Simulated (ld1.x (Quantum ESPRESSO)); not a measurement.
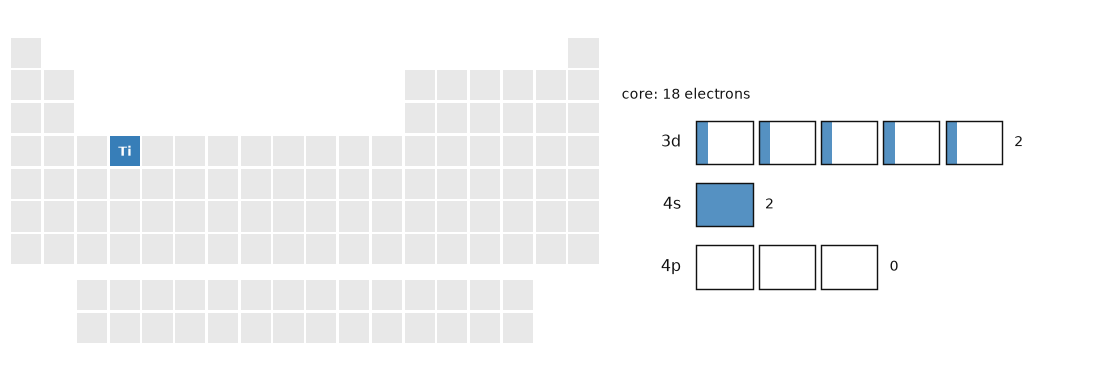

Left, the place of titanium in the periodic table; right, the valence shells of the reference configuration: a box for each of the 2l + 1 orbitals, shaded by the share of the shell that is filled, with the electron count at the right.

## Pseudopotential generation for Ti (part 1 of 2)

- system: titanium (Ti, Z = 22), core [Ar], reference valence 3d2 4s2 4p0, valence charge 4.
- method: ultrasoft potential, PBE, non-relativistic, made with ld1.x (Quantum ESPRESSO) 7.5

Input:
```
 &input
   title='Ti', zed=22., rel=0, dft='PBE', iswitch=3,
   config='[Ar] 3d2 4s2 4p0',
   nld=3, rlderiv=4.50, eminld=-2.0, emaxld=5.0, deld=0.02
 /
 &inputp
   pseudotype=3, tm=.true., lloc=-1, rcloc=2.90,
   nlcc=.false.,
   which_augfun='PSQ', rmatch_augfun_nc=.true.,
   file_pseudopw='Ti.UPF', file_wfcaegen='ae.wfc', file_wfcncgen='nc.wfc', file_beta='beta', file_chi='chi', file_wfcusgen='us.wfc'
 /
6
4S  1  0   2.00   0.00  2.85  3.60  0.0
4S  1  0   0.00   1.15  2.85  3.60  0.0
4P  2  1   0.00   0.00  2.70  4.14  0.0
4P  2  1   0.00   3.85  2.70  4.14  0.0
3D  3  2   2.00   0.00  1.55  1.95  0.0
3D  3  2   0.00   1.25  1.55  1.95  0.0
 &test
   configts(1)='3d2 4s2 4p0'
 /
```

Input of the test run:
```
 &input
   title='Ti', zed=22., rel=0, dft='PBE', iswitch=2,
   config='[Ar] 3d2 4s2 4p0'
 /
 &test
   file_pseudo='Ti.UPF', nconf=8,
   configts(1)='3d2 4s2 4p0',
   configts(2)='3d2 4s1 4p0',
   configts(3)='3d2 4s0 4p0',
   configts(4)='3d1 4s0 4p0',
   configts(5)='3d1 4s2 4p0',
   configts(6)='3d2.5 4s1.5 4p0',
   configts(7)='3d3 4s1 4p0',
   configts(8)='3d2 4s0 4p1'
 /
```

Launched with:
```bash
ld1.x < Ti.in > Ti.out
```

The program's output:
```
     Program LD1 v.7.5
     --------------------------- All-electron run ----------------------------

     Ti

     atomic number is 22.00
     dft =PBE   lsd =0 sic =0 latt =0  beta=0.20 tr2=1.0E-14
     Exchange-correlation= PBE
                           (   1   4   3   4   0   0   0)
     mesh =1177 r(mesh) = 100.37945 a.u. xmin = -7.00 dx = 0.01250
     1 Ry =  13.60569312 eV

     n l     nl                  e(Ry)          e(Ha)          e(eV)
     1 0     1S 1( 2.00)      -355.4828      -177.7414     -4836.5899
     2 0     2S 1( 2.00)       -39.0209       -19.5105      -530.9070
     2 1     2P 1( 6.00)       -32.5918       -16.2959      -443.4341
     3 0     3S 1( 2.00)        -4.5426        -2.2713       -61.8050
     3 1     3P 1( 6.00)        -2.8506        -1.4253       -38.7845
     3 2     3D 1( 2.00)        -0.3245        -0.1623        -4.4157
     4 0     4S 1( 2.00)        -0.3251        -0.1625        -4.4231
     4 1     4P 1( 0.00)        -0.1088        -0.0544        -1.4807

     final scf error:  2.5E-15 reached in  27 iterations

     Etot =   -1698.165326 Ry,    -849.082663 Ha,  -23104.716295 eV

     Ekin =    1696.610132 Ry,     848.305066 Ha,   23083.556800 eV
     Encl =   -4022.172063 Ry,   -2011.086032 Ha,  -54724.438777 eV
     Eh   =     710.730235 Ry,     355.365117 Ha,    9669.977465 eV
     Exc  =     -83.333629 Ry,     -41.666814 Ha,   -1133.811783 eV

     normalization and overlap integrals

     s(1S/1S) =  1.000000  <r> =   0.0702  <r2> =    0.0066  r(max) =   0.0460
     s(2S/2S) =  1.000000  <r> =   0.3276  <r2> =    0.1268  r(max) =   0.2716
     s(2P/2P) =  1.000000  <r> =   0.2909  <r2> =    0.1043  r(max) =   0.2196
     s(3S/3S) =  1.000000  <r> =   1.0141  <r2> =    1.1863  r(max) =   0.8794
     s(3P/3P) =  1.000000  <r> =   1.0883  <r2> =    1.3963  r(max) =   0.9016
     s(3D/3D) =  1.000000  <r> =   1.6012  <r2> =    3.4948  r(max) =   0.9719
     s(4S/4S) =  1.000000  <r> =   3.5386  <r2> =   14.4471  r(max) =   2.9564
     s(4P/4P) =  1.000000  <r> =   4.8655  <r2> =   27.9236  r(max) =   3.7960

     ------------------------ End of All-electron run ------------------------

     --------------------- Generating US pseudopotential ---------------------

      Generating local potential from pseudized AE potential:
      Matching radius rcloc =   2.9000

      Local pseudo, rcloc= 2.883 Estimated cut-off energy=     2.86 Ry
      Wfc-us  4S rcutus= 3.611  Estimated cut-off energy=     3.63 Ry
      Wfc-us  4S rcutus= 3.611  Estimated cut-off energy=     7.98 Ry
      Wfc-us  4P rcutus= 4.092  Estimated cut-off energy=     4.52 Ry
      Wfc-us  4P rcutus= 4.092  Estimated cut-off energy=     7.45 Ry
      Wfc-us  3D rcutus= 1.933  Estimated cut-off energy=    30.84 Ry
      Wfc-us  3D rcutus= 1.933  Estimated cut-off energy=    54.67 Ry

     Q pseudized with Bessel functions
     Expected ecutrho=     175.0066 due to l1=  2   l2=  2

     ------------------- End of pseudopotential generation -------------------

     --------------------------- All-electron run ----------------------------

     Ti

     atomic number is 22.00
     dft =PBE   lsd =0 sic =0 latt =0  beta=0.20 tr2=1.0E-14
     Exchange-correlation= PBE
                           (   1   4   3   4   0   0   0)
     mesh =1177 r(mesh) = 100.37945 a.u. xmin = -7.00 dx = 0.01250
     1 Ry =  13.60569312 eV

     n l     nl                  e(Ry)          e(Ha)          e(eV)
     1 0     1S 1( 2.00)      -355.4828      -177.7414     -4836.5899
     2 0     2S 1( 2.00)       -39.0209       -19.5105      -530.9070
     2 1     2P 1( 6.00)       -32.5918       -16.2959      -443.4341
     3 0     3S 1( 2.00)        -4.5426        -2.2713       -61.8050
     3 1     3P 1( 6.00)        -2.8506        -1.4253       -38.7845
     3 2     3D 1( 2.00)        -0.3245        -0.1623        -4.4157
     4 0     4S 1( 2.00)        -0.3251        -0.1625        -4.4231
     4 1     4P 1( 0.00)        -0.1088        -0.0544        -1.4807

     final scf error:  2.5E-15 reached in  27 iterations

     Etot =   -1698.165326 Ry,    -849.082663 Ha,  -23104.716295 eV

     Ekin =    1696.610132 Ry,     848.305066 Ha,   23083.556800 eV
     Encl =   -4022.172063 Ry,   -2011.086032 Ha,  -54724.438777 eV
     Eh   =     710.730235 Ry,     355.365117 Ha,    9669.977465 eV
     Exc  =     -83.333629 Ry,     -41.666814 Ha,   -1133.811783 eV

     normalization and overlap integrals

     s(1S/1S) =  1.000000  <r> =   0.0702  <r2> =    0.0066  r(max) =   0.0460
     s(2S/2S) =  1.000000  <r> =   0.3276  <r2> =    0.1268  r(max) =   0.2716
     s(2P/2P) =  1.000000  <r> =   0.2909  <r2> =    0.1043  r(max) =   0.2196
     s(3S/3S) =  1.000000  <r> =   1.0141  <r2> =    1.1863  r(max) =   0.8794
     s(3P/3P) =  1.000000  <r> =   1.0883  <r2> =    1.3963  r(max) =   0.9016
     s(3D/3D) =  1.000000  <r> =   1.6012  <r2> =    3.4948  r(max) =   0.9719
     s(4S/4S) =  1.000000  <r> =   3.5386  <r2> =   14.4471  r(max) =   2.9564
     s(4P/4P) =  1.000000  <r> =   4.8655  <r2> =   27.9236  r(max) =   3.7960

     ------------------------ End of All-electron run ------------------------

     Computing logarithmic derivative in   4.49393
     Computing logarithmic derivative in   4.49393
     Computing the partial wave expansion
     R is outside the sphere for l=    0 j= 0.00
     R is outside the sphere for l=    0 j= 0.00
     R is outside the sphere for l=    1 j= 0.00
     R is outside the sphere for l=    1 j= 0.00
     R is outside the sphere for l=    2 j= 0.00
     R is outside the sphere for l=    2 j= 0.00

     ---------------------- Testing the pseudopotential ----------------------

     Ti

     atomic number is 22.00   valence charge is  4.00
     dft =PBE   lsd =0 sic =0 latt =0  beta=0.20 tr2=1.0E-14
     mesh =1177 r(mesh) = 100.37945 xmin = -7.00 dx = 0.01250

     n l     nl             e AE (Ry)        e PS (Ry)    De AE-PS (Ry)
     3 2     3D   1( 2.00)       -0.32455       -0.32455       -0.00000
     1 0     4S   1( 2.00)       -0.32509       -0.32509       -0.00000
     2 1     4P   1( 0.00)       -0.10883       -0.10883       -0.00000

     eps = 2.3E-15  iter =  3

     Etot =   -1698.165326 Ry,    -849.082663 Ha,  -23104.716295 eV
     Etotps =    -6.601171 Ry,      -3.300586 Ha,     -89.813511 eV

     Ekin =       5.344175 Ry,       2.672088 Ha,      72.711205 eV
     Encl =     -14.403140 Ry,      -7.201570 Ha,    -195.964699 eV
     Ehrt =       5.876168 Ry,       2.938084 Ha,      79.949336 eV
     Ecxc =      -1.966467 Ry,      -0.983233 Ha,     -26.755146 eV
     Epseu=      -1.451907 Ry,      -0.725954 Ha,     -19.754207 eV

     ---------------------- End of pseudopotential test ----------------------
```

Output of the test run (extracts):
```
     ---------------------- Testing the pseudopotential ----------------------

     Ti

     atomic number is 22.00   valence charge is  4.00
     dft =PBE   lsd =0 sic =0 latt =0  beta=0.20 tr2=1.0E-14
     mesh =1177 r(mesh) = 100.37945 xmin = -7.00 dx = 0.01250

     n l     nl             e AE (Ry)        e PS (Ry)    De AE-PS (Ry)
     3 2     3D   1( 2.00)       -0.32455       -0.32455       -0.00000
     1 0     4S   1( 2.00)       -0.32509       -0.32509       -0.00000
     2 1     4P   1( 0.00)       -0.10883       -0.10883       -0.00000

     eps = 2.2E-15  iter =  3

     Etot =   -1698.165326 Ry,    -849.082663 Ha,  -23104.716295 eV
     Etotps =    -6.601171 Ry,      -3.300586 Ha,     -89.813511 eV

     Ekin =       5.344175 Ry,       2.672088 Ha,      72.711205 eV
     Encl =     -14.403140 Ry,      -7.201570 Ha,    -195.964699 eV
     Ehrt =       5.876168 Ry,       2.938084 Ha,      79.949336 eV
     Ecxc =      -1.966467 Ry,      -0.983233 Ha,     -26.755146 eV
     Epseu=      -1.451907 Ry,      -0.725954 Ha,     -19.754207 eV

     ---------------------- End of pseudopotential test ----------------------

     ---------------------- Testing the pseudopotential ----------------------

     Ti

     atomic number is 22.00   valence charge is  4.00
     dft =PBE   lsd =0 sic =0 latt =0  beta=0.20 tr2=1.0E-14
     mesh =1177 r(mesh) = 100.37945 xmin = -7.00 dx = 0.01250

     n l     nl             e AE (Ry)        e PS (Ry)    De AE-PS (Ry)
     3 2     3D   1( 2.00)       -0.84597       -0.84454       -0.00144
     1 0     4S   1( 1.00)       -0.75494       -0.75249       -0.00246
     2 1     4P   1( 0.00)       -0.48532       -0.48489       -0.00043

     eps = 1.1E-15  iter = 14

     Etot =   -1697.629784 Ry,    -848.814892 Ha,  -23097.429882 eV
     Etotps =    -6.066157 Ry,      -3.033078 Ha,     -82.534267 eV
     dEtot_ae =       0.535541 Ry
     dEtot_ps =       0.535015 Ry,   Delta E=       0.000527 Ry

     Ekin =       5.400020 Ry,       2.700010 Ha,      73.471017 eV
     Encl =     -12.256759 Ry,      -6.128379 Ha,    -166.761697 eV
     Ehrt =       4.100975 Ry,       2.050487 Ha,      55.796606 eV
     Ecxc =      -1.648247 Ry,      -0.824124 Ha,     -22.425549 eV
     Epseu=      -1.662146 Ry,      -0.831073 Ha,     -22.614643 eV

     ---------------------- End of pseudopotential test ----------------------

     ---------------------- Testing the pseudopotential ----------------------

     Ti

     atomic number is 22.00   valence charge is  4.00
     dft =PBE   lsd =0 sic =0 latt =0  beta=0.20 tr2=1.0E-14
     mesh =1177 r(mesh) = 100.37945 xmin = -7.00 dx = 0.01250

     n l     nl             e AE (Ry)        e PS (Ry)    De AE-PS (Ry)
     3 2     3D   1( 2.00)       -1.45565       -1.43521       -0.02045  !
     1 0     4S   1( 0.00)       -1.23293       -1.19859       -0.03434  !
     2 1     4P   1( 0.00)       -0.91014       -0.88673       -0.02341  !

     eps = 3.6E-16  iter =  7

     Etot =   -1696.639428 Ry,    -848.319714 Ha,  -23083.955397 eV
     Etotps =    -5.090275 Ry,      -2.545138 Ha,     -69.256724 eV
     dEtot_ae =       1.525898 Ry
     dEtot_ps =       1.510896 Ry,   Delta E=       0.015002 Ry

     Ekin =       5.410920 Ry,       2.705460 Ha,      73.619320 eV
     Encl =      -9.757515 Ry,      -4.878757 Ha,    -132.757751 eV
     Ehrt =       2.607494 Ry,       1.303747 Ha,      35.476765 eV
     Ecxc =      -1.356721 Ry,      -0.678360 Ha,     -18.459125 eV
     Epseu=      -1.994454 Ry,      -0.997227 Ha,     -27.135934 eV

     ---------------------- End of pseudopotential test ----------------------

     ---------------------- Testing the pseudopotential ----------------------

     Ti

     atomic number is 22.00   valence charge is  4.00
     dft =PBE   lsd =0 sic =0 latt =0  beta=0.20 tr2=1.0E-14
     mesh =1177 r(mesh) = 100.37945 xmin = -7.00 dx = 0.01250

     n l     nl             e AE (Ry)        e PS (Ry)    De AE-PS (Ry)
     3 2     3D   1( 1.00)       -2.56362       -2.54303       -0.02059  !
     1 0     4S   1( 0.00)       -1.93263       -1.84613       -0.08651  !
     2 1     4P   1( 0.00)       -1.53382       -1.45020       -0.08362  !

     eps = 6.1E-15  iter =  8

     Etot =   -1694.647209 Ry,    -847.323605 Ha,  -23056.849877 eV
     Etotps =    -3.118215 Ry,      -1.559108 Ha,     -42.425480 eV
     dEtot_ae =       3.518117 Ry
     dEtot_ps =       3.482956 Ry,   Delta E=       0.035161 Ry

     Ekin =       3.488545 Ry,       1.744272 Ha,      47.464069 eV
     Encl =      -5.163191 Ry,      -2.581595 Ha,     -70.248787 eV
     Ehrt =       0.754494 Ry,       0.377247 Ha,      10.265407 eV
     Ecxc =      -0.638578 Ry,      -0.319289 Ha,      -8.688293 eV
     Epseu=      -1.559485 Ry,      -0.779743 Ha,     -21.217877 eV

     ---------------------- End of pseudopotential test ----------------------

     ---------------------- Testing the pseudopotential ----------------------

     Ti

     atomic number is 22.00   valence charge is  4.00
     dft =PBE   lsd =0 sic =0 latt =0  beta=0.20 tr2=1.0E-14
     mesh =1177 r(mesh) = 100.37945 xmin = -7.00 dx = 0.01250

     n l     nl             e AE (Ry)        e PS (Ry)    De AE-PS (Ry)
     3 2     3D   1( 1.00)       -1.18396       -1.20259        0.01863  !
     1 0     4S   1( 2.00)       -0.87254       -0.87280        0.00026
     2 1     4P   1( 0.00)       -0.56944       -0.56768       -0.00176

     eps = 5.1E-15  iter = 12

     Etot =   -1697.434384 Ry,    -848.717192 Ha,  -23094.771325 eV
     Etotps =    -5.861836 Ry,      -2.930918 Ha,     -79.754340 eV
     dEtot_ae =       0.730942 Ry
     dEtot_ps =       0.739335 Ry,   Delta E=      -0.008394 Ry

     Ekin =       3.817705 Ry,       1.908852 Ha,      51.942520 eV
     Encl =     -10.713426 Ry,      -5.356713 Ha,    -145.763589 eV
     Ehrt =       3.306789 Ry,       1.653395 Ha,      44.991162 eV
     Ecxc =      -1.352257 Ry,      -0.676129 Ha,     -18.398399 eV
     Epseu=      -0.920646 Ry,      -0.460323 Ha,     -12.526033 eV

     ---------------------- End of pseudopotential test ----------------------

     ---------------------- Testing the pseudopotential ----------------------

     Ti

     atomic number is 22.00   valence charge is  4.00
     dft =PBE   lsd =0 sic =0 latt =0  beta=0.20 tr2=1.0E-14
     mesh =1177 r(mesh) = 100.37945 xmin = -7.00 dx = 0.01250

     n l     nl             e AE (Ry)        e PS (Ry)    De AE-PS (Ry)
     3 2     3D   1( 2.50)       -0.21959       -0.21720       -0.00240
     1 0     4S   1( 1.50)       -0.29299       -0.29335        0.00037
     2 1     4P   1( 0.00)       -0.09268       -0.09271        0.00003

     eps = 6.3E-15  iter = 15

     Etot =   -1698.145897 Ry,    -849.072948 Ha,  -23104.451951 eV
     Etotps =    -6.580906 Ry,      -3.290453 Ha,     -89.537784 eV
     dEtot_ae =       0.019429 Ry
     dEtot_ps =       0.020266 Ry,   Delta E=      -0.000837 Ry

     Ekin =       5.839579 Ry,       2.919789 Ha,      79.451516 eV
     Encl =     -14.913377 Ry,      -7.456689 Ha,    -202.906836 eV
     Ehrt =       6.200781 Ry,       3.100390 Ha,      84.365918 eV
     Ecxc =      -2.067550 Ry,      -1.033775 Ha,     -28.130453 eV
     Epseu=      -1.640338 Ry,      -0.820169 Ha,     -22.317929 eV

     ---------------------- End of pseudopotential test ----------------------
```

(Continued in part 2.) Outcome of the run: generated.

Timing: the calculation behind this took 1.7 s of wall time on one thread (processor not recorded).
